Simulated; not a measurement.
## Electronic structure of CH$_{6}$ClNSi in real space

Input

```
crystal:
  periodic: [false, false, false]
  atoms:
    - { symbol: Si, position_ang: [0.0, 0.0, 0.0] }
    - { symbol: "N", position_ang: [0.0, 0.0, 1.82] }
    - { symbol: H, position_ang: [-0.877, -0.2713, 2.35] }
    - { symbol: H, position_ang: [0.877, 0.2713, 2.35] }
    - { symbol: Cl, position_ang: [2.0086, 0.0, -0.7093] }
    - { symbol: C, position_ang: [-0.8808, 1.5259, -0.6227] }
    - { symbol: H, position_ang: [-1.9334, 1.2723, -0.8671] }
    - { symbol: H, position_ang: [-0.8624, 2.3106, 0.1622] }
    - { symbol: H, position_ang: [-0.3704, 1.9025, -1.5336] }
    - { symbol: H, position_ang: [-0.6877, -1.1914, -0.4862] }
basis:
  gaussian: { orbitals: "6-31G*" }
hamiltonian:
  xc: pbe0
  dispersion: d4
relax:
  f_tol: 0.02
  max_steps: 40
output:
  orbitals: {}
```

Command:

```sh
dft run input.yaml --threads 1 --pin off --max-ram 2048MiB --backend cpu --events-out ev --progress --plain --runs-dir out
```

The fields are those of the run's last geometry, not of the input's.

Theory: RKS PBE0-D4/6-31G* in the program.

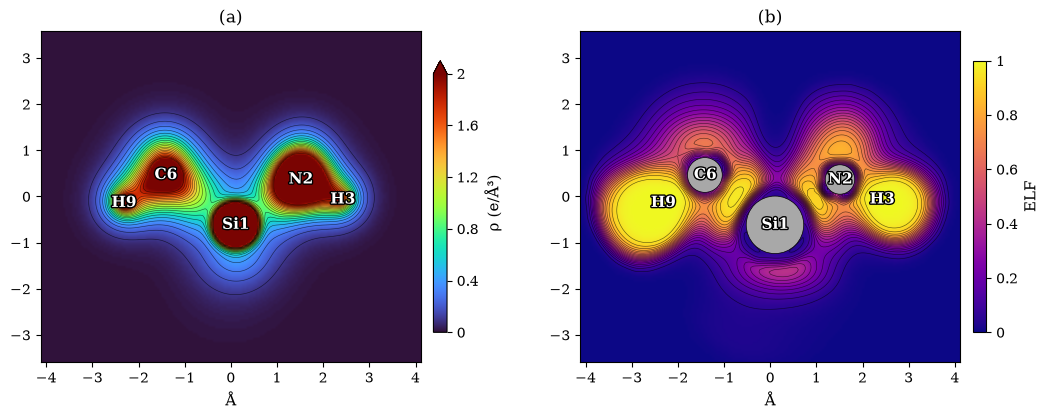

Figure 1. (a) electron density; (b) electron localisation function on the plane of atoms N2, Si1 and C6. Grey discs cover the atomic cores in the ELF map.

Interpret the plot.

- Atoms in the plane: Si, N, H and C.
- Si–N (1.72 Å): ρ at the midpoint is about 1.1 e/Å³; the ELF peaks at about 0.90 between the atoms; a polar covalent bond.
- C–Si (1.86 Å): ρ at the midpoint is about 0.99 e/Å³; the ELF peaks at about 0.95 between the atoms: localised, covalent bonding.
- N–H (1.01 Å): ρ at the midpoint is about 2.8 e/Å³; the ELF climbs to about 1 towards the hydrogen, as it does in any bond to H (an ordinary covalent bond to hydrogen).
- C–H (1.09 Å): ρ at the midpoint is about 1.9 e/Å³; the ELF climbs to about 1 towards the hydrogen (a covalent bond by its length).

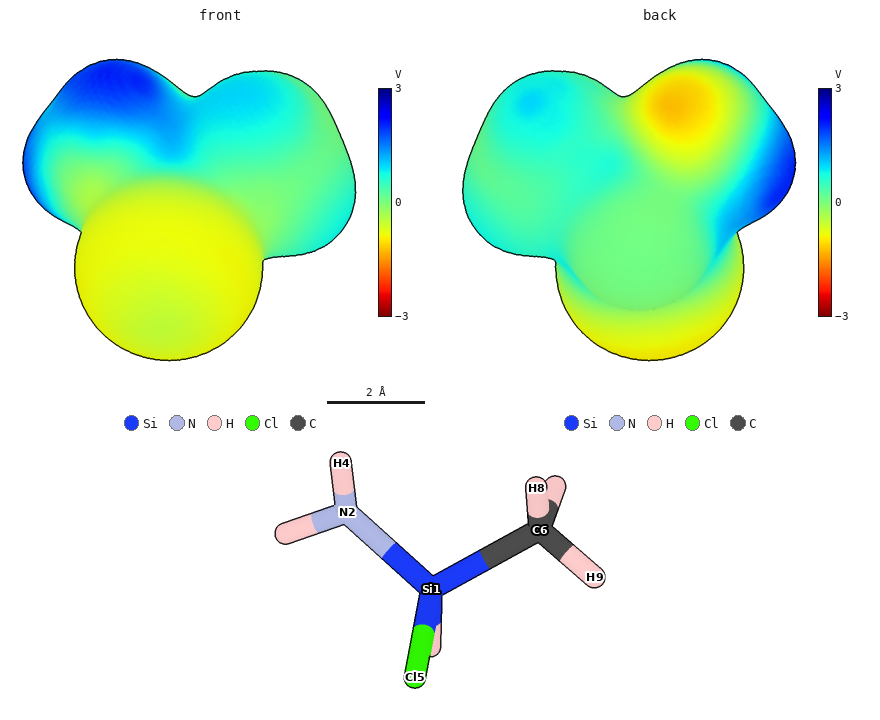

Figure 2. The electrostatic potential painted on the density surface at 0.002 e/bohr³, seen from the front and from behind; red is negative and blue positive. The bare structure is drawn below in the same view.

Where is the surface potential most negative and most positive?

The most negative region (about −1.2 V, or −28 kcal/mol for a unit charge) lies over N2, the most positive (about +2.0 V, or +46 kcal/mol for a unit charge) over H3 and H4. N2 is a likely acceptor of a hydrogen bond.

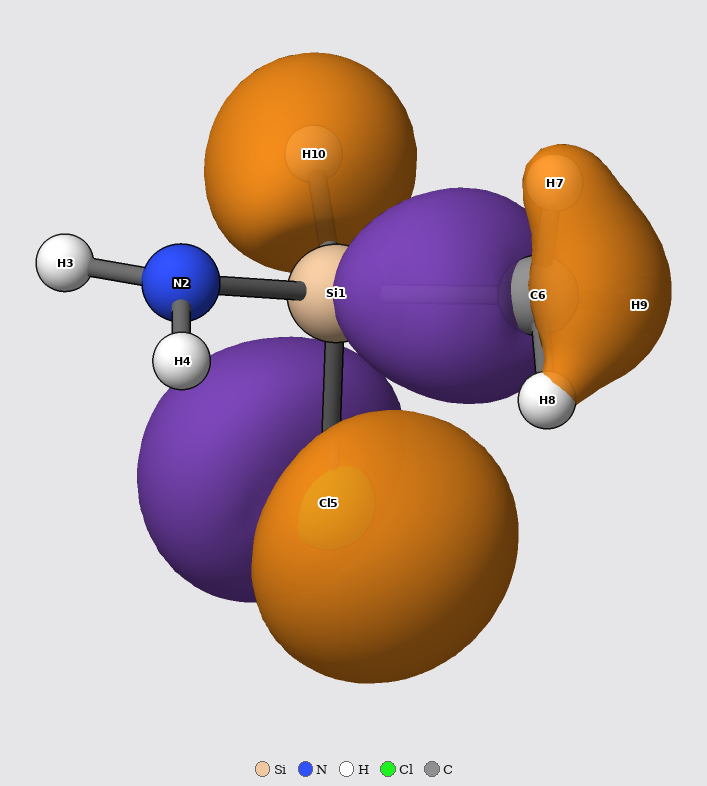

Figure 3. The HOMO−1 at ±0.1 Å⁻³ᐟ² (orange and purple are the two phases), seen from one side.

Describe this orbital and give its energy.

It lies mainly on Cl5 (about 65 %), C6 (about 10 %), Si1 (about 10 %) and H10 (about 10 %). Its energy is −8.36 eV.

Cost: the PBE0-D4/6-31G* relaxation behind this (10 atoms in its input) took 72 s (wall time) on one thread of Arm Neoverse V1, with a peak memory of 0.16 GiB. The host was shared with other jobs. The program was a development build.
